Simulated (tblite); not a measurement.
**Run report: C$_{5}$H$_{10}$AlBCl$_{2}$, geometry relaxation**

C$_{5}$H$_{10}$AlBCl$_{2}$, computed with GFN2-xTB geometry optimisation, gas phase (tblite 0.8.0).

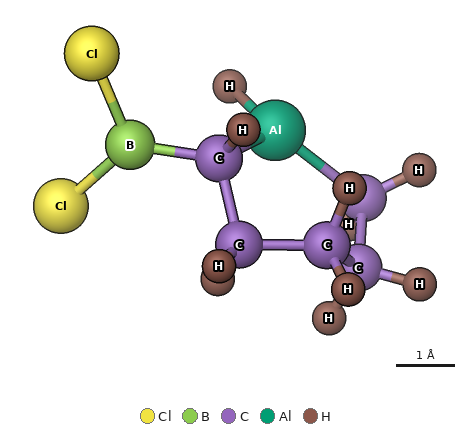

The starting structure (ball-and-stick view, seen at a tilt). Sticks mark near contacts.

## Summary

| quantity | value |
| --- | --- |
| outcome | converged |
| total energy | −741.8954 eV |
| hardware | 1 CPU thread, shared host |
| wall time | 2.4 s |
| peak memory | 0.18 GiB |

## Input file
```
{"job": {"kind": "relax", "xc": "GFN2-xTB", "basis": "xTB"}, "charge": 0, "multiplicity": 1}
Cl     2.659900    -0.643900     2.469200
B      2.661900    -0.221000     0.669900
Cl     4.285200     0.305400    -0.052900
C      1.398900    -0.104600    -0.235600
C      0.383700    -1.241800     0.034300
C     -0.810900    -0.834200    -0.818100
C     -1.908100    -0.107900    -0.095900
C     -1.635000     1.407400    -0.003500
Al     0.352300     1.554600     0.071600
H      1.662900    -0.235700    -1.296000
H      0.782700    -2.234300    -0.252900
H      0.034800    -1.188100     1.084600
H     -1.260500    -1.782300    -1.213400
H     -0.436200    -0.274300    -1.717300
H     -2.816700    -0.183000    -0.731500
H     -2.170100    -0.548700     0.890500
H     -2.057900     1.690600     1.000000
H     -2.097400     1.957500    -0.827100
H      0.960600     2.693700     1.016600
```

The first line tells a small driver script what to run in tblite; the rest is the geometry in Å.

Launch command:
```bash
OMP_NUM_THREADS=1 python <driver script> task.json out
```

## Log
```
step      E/eV     max force
  0    -740.55860    2.576
  1    -740.90893    1.484
  2    -741.15958    1.004
  3    -741.22848    0.695
  4    -741.27078    0.535
  5    -741.30698    0.458
  6    -741.32662    0.331
  7    -741.33885    0.327
  8    -741.34856    0.243
  9    -741.35784    0.259
 10    -741.36654    0.211
 11    -741.37433    0.265
 12    -741.38190    0.298
 13    -741.38997    0.259
 14    -741.39802    0.235
 15    -741.40517    0.192
 16    -741.41149    0.226
 17    -741.41686    0.201
 18    -741.42035    0.121
 19    -741.42254    0.122
 20    -741.42454    0.112
 21    -741.42668    0.124
 22    -741.42877    0.112
 23    -741.43054    0.099
 24    -741.43201    0.094
 25    -741.43342    0.103
 26    -741.43480    0.118
 27    -741.43588    0.084
 28    -741.43667    0.066
 29    -741.43741    0.065
 30    -741.43825    0.069
 31    -741.43918    0.076
 32    -741.44016    0.084
 33    -741.44128    0.091
 34    -741.44272    0.096
 35    -741.44452    0.104
 36    -741.44647    0.112
 37    -741.44865    0.116
 38    -741.45170    0.150
 39    -741.45778    0.271
 40    -741.46984    0.510
 41    -741.47385    0.804
 42    -741.48928    0.674
 43    -741.51880    0.630
 44    -741.56422    0.585
 45    -741.59703    0.682
 46    -741.63895    0.566
 47    -741.68981    0.372
 48    -741.71083    0.326
 49    -741.73093    0.301
 50    -741.74488    0.216
 51    -741.75580    0.179
 52    -741.76651    0.178
 53    -741.77331    0.179
 54    -741.78202    0.172
 55    -741.79051    0.199
 56    -741.79976    0.196
 57    -741.80808    0.183
 58    -741.81540    0.175
 59    -741.82144    0.165
 60    -741.82659    0.137
 61    -741.83079    0.108
 62    -741.83410    0.117
 63    -741.83672    0.093
 64    -741.83879    0.096
 65    -741.84049    0.101
 66    -741.84199    0.103
 67    -741.84337    0.101
 68    -741.84474    0.097
 69    -741.84653    0.104
 70    -741.84891    0.155
 71    -741.85179    0.159
 72    -741.85461    0.139
 73    -741.85698    0.098
 74    -741.85907    0.111
 75    -741.86132    0.143
 76    -741.86367    0.135
 77    -741.86577    0.105
 78    -741.86756    0.104
 79    -741.86920    0.076
 80    -741.87075    0.102
 81    -741.87220    0.093
 82    -741.87352    0.080
 83    -741.87500    0.098
 84    -741.87706    0.116
 85    -741.88003    0.121
 86    -741.88301    0.166
 87    -741.88606    0.169
 88    -741.88876    0.124
 89    -741.89084    0.105
 90    -741.89189    0.072
 91    -741.89234    0.044
 92    -741.89269    0.060
 93    -741.89308    0.054
 94    -741.89379    0.040
 95    -741.89409    0.040
 96    -741.89435    0.029
 97    -741.89450    0.031
 98    -741.89463    0.028
 99    -741.89473    0.022
100    -741.89483    0.029
101    -741.89493    0.019
102    -741.89501    0.018
103    -741.89507    0.015
104    -741.89511    0.010
105    -741.89513    0.011
106    -741.89516    0.012
107    -741.89519    0.010
108    -741.89522    0.010
109    -741.89525    0.011
110    -741.89528    0.013
111    -741.89532    0.014
112    -741.89536    0.012
113    -741.89539    0.010
```

## Trajectory as extended XYZ (Å, eV, eV/Å), 6 of the 114 frames kept, from step=0 to step=113
```
19
Properties=species:S:1:pos:R:3:forces:R:3 step=0 energy=-740.55860
Cl    2.6599   -0.6439    2.4692   -0.0740   0.3770  -1.8500
B     2.6619   -0.2210    0.6699    1.3600   0.5590   0.5000
Cl    4.2852    0.3054   -0.0529   -1.3130  -0.4810   0.7820
C     1.3989   -0.1046   -0.2356    1.4470  -1.3300   0.6930
C     0.3837   -1.2418    0.0343   -0.5370   1.0140   0.2060
C    -0.8109   -0.8342   -0.8181   -0.4100  -2.1970  -1.2800
C    -1.9081   -0.1079   -0.0959   -1.4670   0.6290  -0.6320
C    -1.6350    1.4074   -0.0035    0.4680  -0.1980   1.2740
Al    0.3523    1.5546    0.0716   -0.1470   0.9710   1.1450
H     1.6629   -0.2357   -1.2960    0.3350   0.2250   0.0030
H     0.7827   -2.2343   -0.2529   -0.2190   0.5730   0.3910
H     0.0348   -1.1881    1.0846    0.5290  -0.5310  -0.3880
H    -1.2605   -1.7823   -1.2134    0.1710   0.5230   0.0440
H    -0.4362   -0.2743   -1.7173   -0.5570  -0.1460   0.6010
H    -2.8167   -0.1830   -0.7315    0.1740  -0.3470   0.4010
H    -2.1701   -0.5487    0.8905    0.4630   0.1970  -0.6300
H    -2.0579    1.6906    1.0000    0.1630   0.5240  -1.0260
H    -2.0974    1.9575   -0.8271   -0.3460  -0.0300   0.3070
H     0.9606    2.6937    1.0166   -0.0400  -0.3330  -0.5400
19
Properties=species:S:1:pos:R:3:forces:R:3 step=23 energy=-741.43054
Cl    2.5737   -0.6136    2.3425   -0.0800  -0.0030   0.0170
B     2.7119   -0.1757    0.6657    0.0140   0.0250  -0.0050
Cl    4.2642    0.3477    0.1120    0.0240   0.0330  -0.0070
C     1.4682   -0.1097   -0.2421   -0.0570   0.0120  -0.0060
C     0.3546   -1.1669   -0.0227   -0.0440  -0.0450  -0.0290
C    -0.9076   -0.9270   -0.8694   -0.0180  -0.0250  -0.0310
C    -1.9823   -0.1400   -0.1176    0.0000   0.0420  -0.0070
C    -1.5633    1.3250    0.1073    0.0550   0.0420   0.0280
Al    0.4051    1.5409    0.3288    0.0680   0.0260   0.0380
H     1.7496   -0.0971   -1.3029   -0.0260  -0.0190  -0.0140
H     0.7551   -2.1533   -0.2628    0.0350  -0.0470  -0.0150
H     0.0703   -1.1863    1.0361    0.0480  -0.0160  -0.0190
H    -1.3301   -1.8886   -1.1727    0.0320   0.0070   0.0300
H    -0.6466   -0.3802   -1.7811    0.0420  -0.0090   0.0080
H    -2.9139   -0.1713   -0.6918   -0.0030  -0.0660   0.0740
H    -2.1569   -0.6278    0.8443   -0.0570   0.0190  -0.0400
H    -2.1659    1.7628    0.9134    0.0030   0.0180  -0.0160
H    -1.8369    1.8992   -0.7917   -0.0280   0.0220  -0.0020
H     1.1410    2.7712    0.8971   -0.0080  -0.0160  -0.0040
19
Properties=species:S:1:pos:R:3:forces:R:3 step=45 energy=-741.59703
Cl    1.7572   -0.0652    2.2570   -0.2350   0.4270   0.3240
B     2.4917    0.0354    0.6232   -0.0020  -0.5800  -0.0890
Cl    4.0215    0.7700    0.5472    0.2520   0.1150  -0.1440
C     1.4420   -0.1870   -0.4234   -0.2100  -0.2800  -0.5850
C     0.4058   -1.3409   -0.2523    0.0820   0.3950  -0.3850
C    -0.9902   -1.0653   -0.8580   -0.0020   0.5450   0.3400
C    -1.8723   -0.1207   -0.0229    0.0850   0.3880   0.3980
C    -1.3534    1.3277    0.1352    0.0630   0.3890  -0.1860
Al    0.5764    1.4210    0.6128   -0.0080   0.1980   0.3050
H     1.7092   -0.1100   -1.4819    0.1010  -0.0310   0.1270
H     0.8368   -2.2253   -0.7346   -0.1350   0.0460  -0.0660
H     0.3174   -1.5796    0.8058   -0.2690  -0.0340   0.0820
H    -1.5502   -1.9873   -0.9098    0.0100  -0.5010  -0.0870
H    -0.9227   -0.6669   -1.8704    0.2750   0.0250  -0.0130
H    -2.8700   -0.0520   -0.4526   -0.1300  -0.2640  -0.2280
H    -1.9911   -0.5487    0.9754    0.0590  -0.0820   0.0470
H    -1.9879    1.8993    0.8408    0.0890  -0.3720  -0.0550
H    -1.5121    1.8810   -0.8197    0.2150  -0.3240   0.2620
H     1.4821    2.6241    1.0207   -0.2390  -0.0590  -0.0450
19
Properties=species:S:1:pos:R:3:forces:R:3 step=68 energy=-741.84474
Cl    1.7644    0.2584    2.2714   -0.0700   0.0070   0.0480
B     2.5137   -0.0264    0.6089    0.0180   0.0240   0.0010
Cl    4.1141    0.5656    0.4458    0.0220  -0.0220  -0.0180
C     1.4644   -0.2520   -0.4266   -0.0110   0.0380   0.0040
C     0.3665   -1.3196   -0.2515    0.0270   0.0150   0.0150
C    -0.9897   -0.9894   -0.8945    0.0530  -0.0370   0.0170
C    -1.8908   -0.1510    0.0146    0.0110  -0.0380  -0.0440
C    -1.3332    1.2633    0.2252   -0.0200  -0.0380   0.0160
Al    0.5796    1.4074    0.7153    0.0120   0.0530   0.0000
H     1.7820   -0.2265   -1.4674    0.0110  -0.0060  -0.0290
H     0.7547   -2.2399   -0.7015   -0.0740   0.0150   0.0300
H     0.2011   -1.5251    0.8131    0.0080   0.0120  -0.0400
H    -1.5059   -1.9286   -1.1131    0.0250   0.0260  -0.0240
H    -0.8276   -0.4641   -1.8392   -0.0190  -0.0160   0.0440
H    -2.8880   -0.0943   -0.4326   -0.0270  -0.0130  -0.0240
H    -1.9954   -0.6635    0.9756    0.0100   0.0300  -0.0190
H    -2.0059    1.8273    0.8815   -0.0050  -0.0130   0.0320
H    -1.3824    1.7888   -0.7417   -0.0160   0.0260   0.0470
H     1.2686    2.7787    0.9092    0.0470  -0.0630  -0.0560
19
Properties=species:S:1:pos:R:3:forces:R:3 step=90 energy=-741.89189
Cl    1.7351    0.4613    2.2262    0.0170  -0.0060  -0.0240
B     2.5410   -0.0320    0.6437    0.0230   0.0210   0.0250
Cl    4.2094    0.3371    0.5243   -0.0650  -0.0050   0.0100
C     1.5225   -0.2786   -0.4271    0.0190   0.0160   0.0210
C     0.3681   -1.2771   -0.2084   -0.0270  -0.0170   0.0000
C    -0.9379   -0.9240   -0.9399   -0.0390   0.0250  -0.0050
C    -1.9218   -0.1774   -0.0345    0.0010   0.0180  -0.0100
C    -1.4064    1.2177    0.3656   -0.0170   0.0130  -0.0260
Al    0.5655    1.4186    0.5366   -0.0130  -0.0180   0.0020
H     1.9006   -0.3777   -1.4445   -0.0310   0.0150   0.0070
H     0.7128   -2.2584   -0.5452   -0.0030   0.0000  -0.0090
H     0.1475   -1.3680    0.8610    0.0010  -0.0130   0.0130
H    -1.4193   -1.8417   -1.2878    0.0220   0.0120   0.0050
H    -0.7148   -0.3111   -1.8178   -0.0030  -0.0010   0.0320
H    -2.8835   -0.0872   -0.5504    0.0080  -0.0100   0.0080
H    -2.0920   -0.7761    0.8645    0.0110   0.0060  -0.0320
H    -2.0111    1.5938    1.2024    0.0620  -0.0350  -0.0130
H    -1.6286    1.9186   -0.4574    0.0310  -0.0400   0.0250
H     1.3033    2.7717    0.4812    0.0020   0.0200  -0.0290
19
Properties=species:S:1:pos:R:3:forces:R:3 step=113 energy=-741.89539
Cl    1.7176    0.5017    2.2233    0.0040  -0.0010   0.0070
B     2.5326   -0.0293    0.6614   -0.0020   0.0040   0.0020
Cl    4.1991    0.3373    0.5484   -0.0050   0.0020  -0.0010
C     1.5230   -0.2902   -0.4150    0.0070  -0.0030  -0.0050
C     0.3623   -1.2844   -0.2053    0.0030   0.0000   0.0000
C    -0.9342   -0.9147   -0.9463   -0.0010   0.0010  -0.0010
C    -1.9223   -0.1781   -0.0404    0.0000   0.0000   0.0010
C    -1.3997    1.2060    0.3850   -0.0030   0.0070  -0.0010
Al    0.5709    1.4238    0.5023    0.0050   0.0000   0.0000
H     1.9080   -0.3963   -1.4287    0.0000  -0.0060  -0.0010
H     0.7032   -2.2653   -0.5471   -0.0010  -0.0010  -0.0040
H     0.1361   -1.3817    0.8623   -0.0020   0.0030   0.0050
H    -1.4136   -1.8239   -1.3165    0.0080   0.0020  -0.0050
H    -0.6960   -0.2853   -1.8080   -0.0050  -0.0020   0.0040
H    -2.8787   -0.0766   -0.5629   -0.0020   0.0050   0.0060
H    -2.1024   -0.7905    0.8462    0.0010  -0.0030  -0.0020
H    -1.9690    1.5493    1.2581   -0.0030   0.0000  -0.0080
H    -1.6521    1.9310   -0.4054   -0.0020  -0.0010   0.0060
H     1.3054    2.7766    0.3812   -0.0020  -0.0060  -0.0010
```

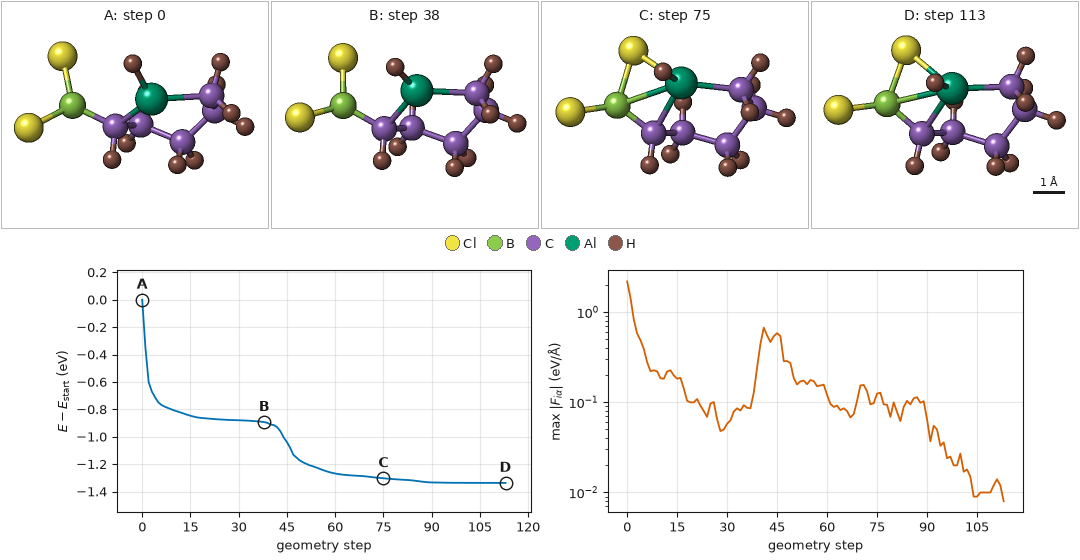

Frames of the relaxation (ball-and-stick view, seen at a tilt) above the curves, on which the letters mark them (steps are counted from 0).

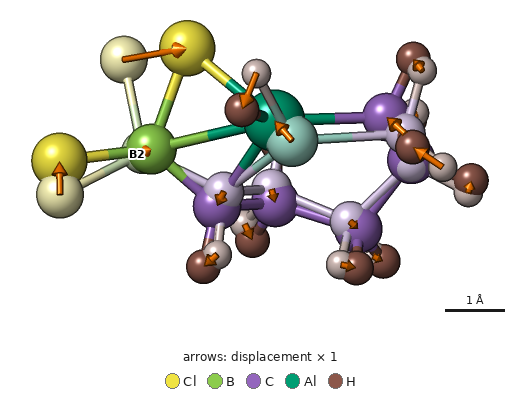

Start (faint) and end (solid) with the displacements as orange arrows, at true length (ball-and-stick view, seen at a tilt). The two geometries are laid on each other by the best rigid fit. Over 113 geometry steps the energy falls by 1.337 eV. Largest force component: 2.2 eV/Å at the start, 0.008 eV/Å at the end. The largest move after the best rigid fit is that of Cl1, 1.49 Å. By element the largest moves are Cl 1.49 Å, H 0.73 Å, Al 0.51 Å, C 0.50 Å, B 0.22 Å. Distances before and after: Cl1–Al9 3.988 → 2.264 Å, B2–Al9 2.974 → 2.446 Å, C4–Al9 1.986 → 2.165 Å, B2–Cl3 1.853 → 1.710 Å. New bonds form: Cl1–Al9 (3.99 → 2.26 Å). Among the angles that change: B2–C4–Al9 113.6° → 81.6°, Al9–C4–H10 112.0° → 128.8°, Cl1–B2–C4 125.6° → 111.2°. (Atoms are counted from 1 in the order of the input.)

Hardware: one thread of Arm Neoverse N1. The machine was shared with other jobs.
